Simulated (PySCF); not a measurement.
**NMR shielding calculation, with input and output: C3H11NO2Si2**

C3H11NO2Si2, computed with GIAO BHandHLYP/6-31G* NMR shielding, non-relativistic, gas phase (PySCF 2.14.0).

The geometry comes from this level: GFN1-xTB. Figures and captions count atoms from 1; the log counts them from 0 in places.

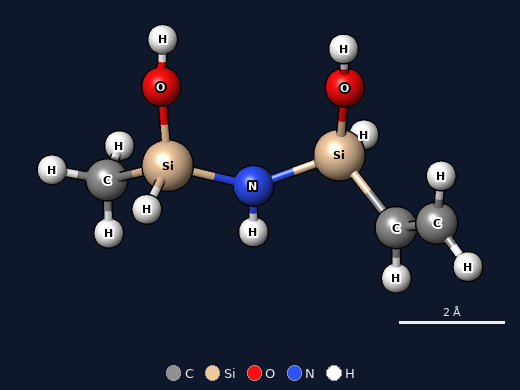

*The input geometry (ball-and-stick view, seen at a tilt).*

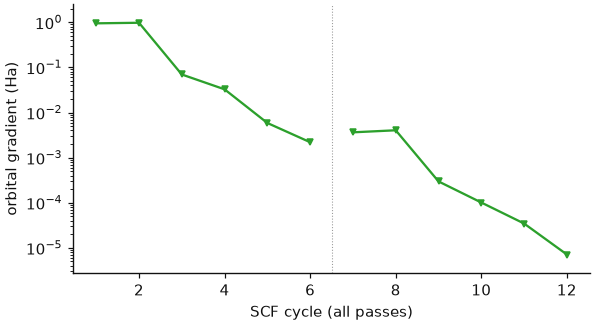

*Convergence of the self-consistent field: orbital gradient against the SCF cycle. The dotted line marks the change from a coarse to the final integration grid.*

The first 6 cycles use a coarse grid, the final grid takes over at cycle 7, and the field converges after 12 cycles in all.

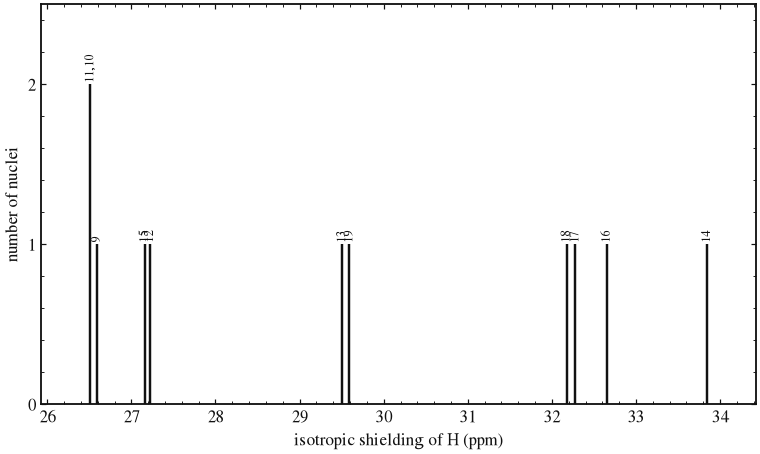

*Isotropic shieldings of the hydrogen nuclei in this fixed geometry, labelled by atom number; shielding grows to the right, so chemical shift grows to the left.*

The least shielded is H11 (26.5 ppm), the most shielded H14 (33.8 ppm).

These pictures come from the run below.

Input:
```
{"job": {"xc": "BHandHLYP", "basis": "6-31G*", "kind": "nmr", "pop": false}, "charge": 0, "multiplicity": 1}
C     -3.605912     0.457779    -0.789743
C     -2.361821     0.793672    -1.141872
Si    -0.852562    -0.356567    -1.134139
O     -1.273416    -1.798817    -0.584939
N      0.404839     0.378576    -0.157595
Si     1.463781     0.051384     1.203683
C      3.226798     0.679178     0.781991
O      1.509230    -1.511997     1.550331
H     -3.868782    -0.542263    -0.463329
H     -4.434311     1.160109    -0.804930
H     -2.230487     1.833560    -1.453490
H     -0.364159    -0.547196    -2.483127
H     -1.478201    -2.625748    -0.175032
H      0.553106     1.334967    -0.472851
H      0.961411     0.711535     2.390518
H      3.258707     1.746725     0.542484
H      3.932547     0.532756     1.607159
H      3.660331     0.162429    -0.082271
H      1.489095    -2.450829     1.659692
```

The first line tells a small driver script what to run in PySCF; the rest is the geometry in Å.

Launched with:
```bash
OMP_NUM_THREADS=1 python <driver script> task.json out
```

Log:
```
coarse grid: 16560 points
cycle   1  E = -904.8659063963  dE =  9.017e-01  |g| = 9.490e-01  |ddm| = 3.801e+00
cycle   2  E = -904.8651683130  dE =  7.381e-04  |g| = 9.767e-01  |ddm| = 1.366e+00
cycle   3  E = -905.0445744102  dE = -1.794e-01  |g| = 6.974e-02  |ddm| = 7.473e-01
cycle   4  E = -905.0454109780  dE = -8.366e-04  |g| = 3.269e-02  |ddm| = 7.773e-02
cycle   5  E = -905.0456746665  dE = -2.637e-04  |g| = 5.866e-03  |ddm| = 3.105e-02
cycle   6  E = -905.0456817247  dE = -7.058e-06  |g| = 2.199e-03  |ddm| = 6.579e-03
final grid: 149976 points
cycle   7  E = -904.9885990864  dE = -8.655e-06  |g| = 3.642e-03  |ddm| = 9.801e-03
cycle   8  E = -904.9885986245  dE =  4.618e-07  |g| = 4.043e-03  |ddm| = 6.845e-03
cycle   9  E = -904.9886023786  dE = -3.754e-06  |g| = 2.973e-04  |ddm| = 3.309e-03
cycle  10  E = -904.9886023979  dE = -1.931e-08  |g| = 1.013e-04  |ddm| = 2.974e-04
cycle  11  E = -904.9886024008  dE = -2.842e-09  |g| = 3.467e-05  |ddm| = 1.256e-04
cycle  12  E = -904.9886024010  dE = -2.669e-10  |g| = 7.131e-06  |ddm| = 3.480e-05
converged SCF energy = -904.9886024010

GIAO shielding tensors (ppm)
atom      isotropic    diamagn.    paramagn.     s11        s22        s33       span
  0 C       67.834     253.987    -186.153    -49.957     74.041    179.416    229.373
  1 C       61.664     257.384    -195.719    -52.409     62.548    174.854    227.263
  2 Si     465.975     880.806    -414.831    440.362    467.470    490.094     49.732
  3 O      331.409     394.893     -63.484    310.981    336.908    346.338     35.358
  4 N      221.214     326.724    -105.510    184.570    230.529    248.542     63.972
  5 Si     458.082     879.145    -421.063    430.394    469.056    474.797     44.403
  6 C      189.011     248.787     -59.776    181.458    184.542    201.032     19.574
  7 O      321.600     393.349     -71.749    301.924    325.920    336.955     35.030
  8 H       26.588      31.847      -5.260     23.398     25.201     31.164      7.767
  9 H       26.514      28.022      -1.508     23.782     25.822     29.936      6.154
 10 H       26.507      30.229      -3.722     23.979     26.116     29.426      5.447
 11 H       27.221      31.054      -3.833     23.637     25.201     32.824      9.187
 12 H       29.505      30.911      -1.406     21.759     23.798     42.960     21.201
 13 H       33.843      34.260      -0.418     25.755     32.905     42.869     17.114
 14 H       27.157      31.461      -4.304     23.803     24.906     32.761      8.958
 15 H       32.650      30.336       2.313     28.524     30.941     38.484      9.960
 16 H       32.279      27.910       4.369     28.212     29.602     39.022     10.811
 17 H       32.174      30.192       1.981     28.485     30.379     37.657      9.173
 18 H       29.591      29.946      -0.356     21.867     23.900     43.005     21.137
```

Results in brief:

| quantity | value |
| --- | --- |
| outcome | converged |
| total energy | −904.988602 hartree |
| HOMO | −7.79 eV |
| LUMO | 1.60 eV |
| dipole moment | 1.53 D |
| isotropic shielding, C | 61.7 to 189.0 ppm |
| isotropic shielding, Si | 458.1 to 466.0 ppm |
| isotropic shielding, O | 321.6 to 331.4 ppm |
| isotropic shielding, N | 221.2 ppm |
| isotropic shielding, H | 26.5 to 33.8 ppm |
| hardware | 1 CPU thread, shared host |
| wall time | 32 s |
| peak memory | 0.81 GiB |

Hardware used: one thread of Arm Neoverse N1. The machine was shared with other jobs.
